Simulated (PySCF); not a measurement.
# What a change does: NMR shielding calculation on Si₃NH₉O

System: Si₃NH₉O.
Method of run 1: GIAO PBE0/6-31G* NMR shielding, non-relativistic, gas phase (PySCF 2.14.0).

The geometry comes from this level: PBE0-D3(BJ)/def2-SVP. Text and figures count atoms from 1; the logs count them from 0 in places.

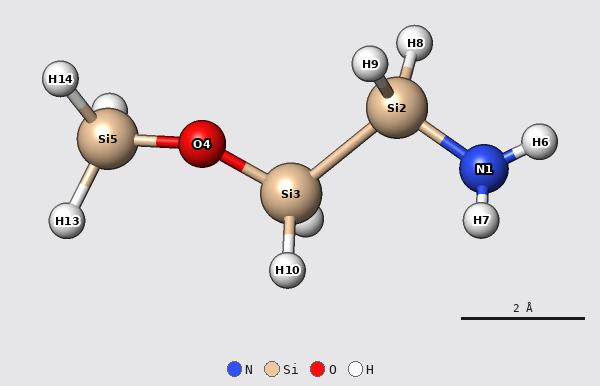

Figure 1. The structure as given in the input (ball-and-stick view, seen at a tilt; atoms are numbered from 1 in the order of the input).

## Input, run 1
```
{"job": {"kind": "nmr", "xc": "PBE0", "basis": "6-31G*", "pop": true}, "charge": 0, "multiplicity": 1}
N     -3.166805     0.330555     0.382526
Si    -1.755303    -0.627798     0.718655
Si     0.087698     0.624013    -0.010869
O      1.489355    -0.094936     0.535481
Si     3.109106    -0.265230     0.234241
H     -4.082749    -0.103377     0.430014
H     -3.211121     1.278173     0.741828
H     -1.868388    -1.891533    -0.073438
H     -1.543604    -1.033341     2.152347
H      0.015301     2.030456     0.504980
H      0.105780     0.703357    -1.508016
H      3.325725    -1.024983    -1.034290
H      3.766934     1.072054     0.109912
H      3.720766    -1.012765     1.368537
```

The first line tells a small driver script what to run in PySCF; the rest is the geometry in Å.

Command:
```bash
OMP_NUM_THREADS=1 python <driver script> task.json out
```

Hardware: 1 CPU thread, shared host.

## Output (run 1)
```
coarse grid: 12600 points
cycle   1  E = -1003.3092214031  dE =  1.115e-01  |g| = 7.852e-01  |ddm| = 3.210e+00
cycle   2  E = -1003.0729277142  dE =  2.363e-01  |g| = 1.328e+00  |ddm| = 1.680e+00
cycle   3  E = -1003.4281889707  dE = -3.553e-01  |g| = 9.821e-02  |ddm| = 1.186e+00
cycle   4  E = -1003.4294933800  dE = -1.304e-03  |g| = 6.211e-02  |ddm| = 1.329e-01
cycle   5  E = -1003.4303443252  dE = -8.509e-04  |g| = 6.530e-03  |ddm| = 5.730e-02
cycle   6  E = -1003.4303563008  dE = -1.198e-05  |g| = 7.815e-04  |ddm| = 8.778e-03
cycle   7  E = -1003.4303565328  dE = -2.320e-07  |g| = 1.771e-04  |ddm| = 1.579e-03
final grid: 106328 points
cycle   8  E = -1003.3639646809  dE = -4.607e-06  |g| = 7.121e-03  |ddm| = 1.078e-02
cycle   9  E = -1003.3639498174  dE =  1.486e-05  |g| = 1.105e-02  |ddm| = 1.448e-02
cycle  10  E = -1003.3639753187  dE = -2.550e-05  |g| = 5.523e-04  |ddm| = 8.930e-03
cycle  11  E = -1003.3639753799  dE = -6.123e-08  |g| = 1.227e-04  |ddm| = 5.011e-04
cycle  12  E = -1003.3639753832  dE = -3.331e-09  |g| = 3.086e-05  |ddm| = 1.603e-04
cycle  13  E = -1003.3639753835  dE = -2.869e-10  |g| = 3.567e-06  |ddm| = 4.280e-05
converged SCF energy = -1003.3639753835

GIAO shielding tensors (ppm)
atom      isotropic    diamagn.    paramagn.     s11        s22        s33       span
  0 N      274.552     317.552     -43.000    241.468    266.832    315.356     73.889
  1 Si     443.809     880.875    -437.065    400.360    422.615    508.453    108.093
  2 Si     418.734     880.958    -462.225    357.630    395.681    502.890    145.260
  3 O      344.313     395.176     -50.863    280.699    363.827    388.413    107.714
  4 Si     426.263     879.841    -453.579    385.945    393.391    499.452    113.507
  5 H       32.588      27.406       5.182     24.604     28.474     44.686     20.081
  6 H       33.088      29.473       3.616     25.148     30.276     43.842     18.694
  7 H       26.946      30.411      -3.465     24.111     25.705     31.020      6.909
  8 H       26.884      29.996      -3.112     23.039     25.928     31.685      8.646
  9 H       26.451      30.364      -3.913     22.774     26.087     30.493      7.719
 10 H       26.331      30.916      -4.586     22.644     26.051     30.297      7.653
 11 H       26.674      28.947      -2.273     23.300     25.216     31.506      8.206
 12 H       26.688      28.162      -1.474     23.368     25.185     31.510      8.142
 13 H       26.814      28.282      -1.468     23.469     25.168     31.806      8.337
```

For run 2 the input was changed thus:
```diff
-"basis": "6-31G*"
+"basis": "cc-pVDZ"
```

Predict how the results change.

The total energy of run 2 is 33.4 kcal/mol lower, which measures the change of settings and not a stability. Of all shieldings, the largest change is that of Si5, by +22.8 ppm. The number of SCF iterations is the same. The basis functions go from 100 to 127.

## Output (run 2)
```
coarse grid: 12600 points
cycle   1  E = -1003.2798692726  dE =  1.711e-01  |g| = 7.887e-01  |ddm| = 6.315e+00
cycle   2  E = -1003.0346901901  dE =  2.452e-01  |g| = 1.349e+00  |ddm| = 2.588e+00
cycle   3  E = -1003.3986078106  dE = -3.639e-01  |g| = 1.059e-01  |ddm| = 1.609e+00
cycle   4  E = -1003.4002697955  dE = -1.662e-03  |g| = 6.295e-02  |ddm| = 2.258e-01
cycle   5  E = -1003.4011429501  dE = -8.732e-04  |g| = 7.331e-03  |ddm| = 9.368e-02
cycle   6  E = -1003.4011584192  dE = -1.547e-05  |g| = 8.458e-04  |ddm| = 2.087e-02
cycle   7  E = -1003.4011587018  dE = -2.826e-07  |g| = 2.118e-04  |ddm| = 3.567e-03
final grid: 106328 points
cycle   8  E = -1003.4172515356  dE = -3.718e-06  |g| = 7.007e-03  |ddm| = 2.599e-02
cycle   9  E = -1003.4172369422  dE =  1.459e-05  |g| = 1.093e-02  |ddm| = 2.286e-02
cycle  10  E = -1003.4172616136  dE = -2.467e-05  |g| = 6.276e-04  |ddm| = 1.400e-02
cycle  11  E = -1003.4172616995  dE = -8.584e-08  |g| = 1.435e-04  |ddm| = 1.002e-03
cycle  12  E = -1003.4172617039  dE = -4.458e-09  |g| = 3.603e-05  |ddm| = 2.806e-04
cycle  13  E = -1003.4172617043  dE = -4.184e-10  |g| = 5.349e-06  |ddm| = 9.544e-05
converged SCF energy = -1003.4172617043

GIAO shielding tensors (ppm)
atom      isotropic    diamagn.    paramagn.     s11        s22        s33       span
  0 N      280.689     305.406     -24.717    247.032    272.652    322.382     75.350
  1 Si     463.681     882.981    -419.300    422.864    444.983    523.196    100.333
  2 Si     438.873     883.044    -444.172    379.233    417.199    520.185    140.952
  3 O      351.724     386.622     -34.898    284.555    371.435    399.182    114.627
  4 Si     449.033     880.589    -431.556    408.823    416.707    521.570    112.746
  5 H       31.757      27.238       4.519     23.637     27.870     43.763     20.126
  6 H       32.176      29.755       2.421     24.113     29.436     42.978     18.865
  7 H       26.509      30.384      -3.876     23.790     25.211     30.525      6.735
  8 H       26.273      29.952      -3.679     22.358     25.165     31.296      8.938
  9 H       26.027      30.582      -4.555     22.411     25.622     30.047      7.637
 10 H       25.986      31.049      -5.064     22.465     25.550     29.941      7.476
 11 H       26.338      29.048      -2.710     22.923     24.849     31.243      8.320
 12 H       26.344      28.336      -1.992     23.000     24.766     31.267      8.267
 13 H       26.375      28.397      -2.022     22.923     24.713     31.490      8.566
```

## The two runs side by side

| quantity | run 1 | run 2 |
| --- | --- | --- |
| outcome | converged | converged |
| total energy (hartree) | −1003.363975 | −1003.417262 |
| HOMO (eV) | −7.07 | −7.08 |
| LUMO (eV) | −0.32 | −0.29 |
| dipole moment (D) | 1.47 | 1.50 |
| shielding of N1 (ppm) | 274.6 | 280.7 |
| shielding of Si2 (ppm) | 443.8 | 463.7 |
| shielding of Si3 (ppm) | 418.7 | 438.9 |
| shielding of O4 (ppm) | 344.3 | 351.7 |
| shielding of Si5 (ppm) | 426.3 | 449.0 |
| shielding of H6 (ppm) | 32.6 | 31.8 |
| shielding of H7 (ppm) | 33.1 | 32.2 |
| SCF iterations | 13 | 13 |
| basis functions | 100 | 127 |
| wall time (shared host) | 17 s | 23 s |

Hardware used for the timed runs behind this: one thread of Arm Neoverse N1. The machines were shared with other jobs.
